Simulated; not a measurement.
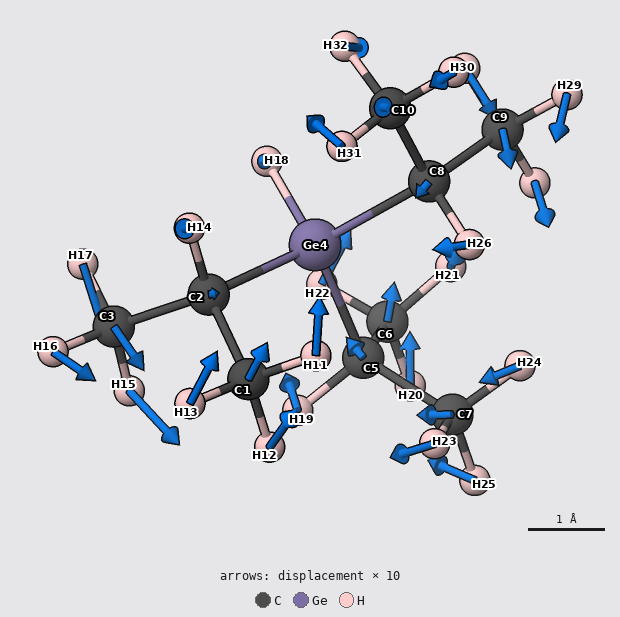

A relaxation of C9H22Ge. The starting structure is drawn; blue arrows show the displacements, magnified 10 times. The two geometries are superimposed by the best rigid fit.

The picture is a ball-and-stick view, seen from a free direction.

The start comes from PBE-D4/def2-SVP.

Computed with RKS PBE0-D4/def2-TZVP. Set-up: force threshold 0.005 eV/Å; at most 150 steps.

**Which element moves most?**

Hydrogen: up to 0.12 Å, against 0.07 Å for carbon.

**Describe the change and its energy.**

The atom that moves furthest after the best rigid fit is an H atom (0.12 Å). By element the largest moves are H 0.12 Å, C 0.07 Å, Ge 0.01 Å. Near-neighbour distances that change, for instance: C–Ge 1.997 → 1.978 Å, C–H 1.111 → 1.094 Å, Ge–H 1.565 → 1.554 Å, C–C 1.533 → 1.523 Å. After 8 geometry steps the energy has fallen by 11.5 kJ/mol. Largest force component: 0.53 eV/Å at the start, 0.005 eV/Å at the end. The forces were under the threshold at step 4 (counted from 0), but the run went on from there. The run took about 14 s of wall time on a shared GPU.

Hardware: one NVIDIA H100 GPU, with 11 threads of AMD EPYC 7R13. The host was shared, and the program was a development build.
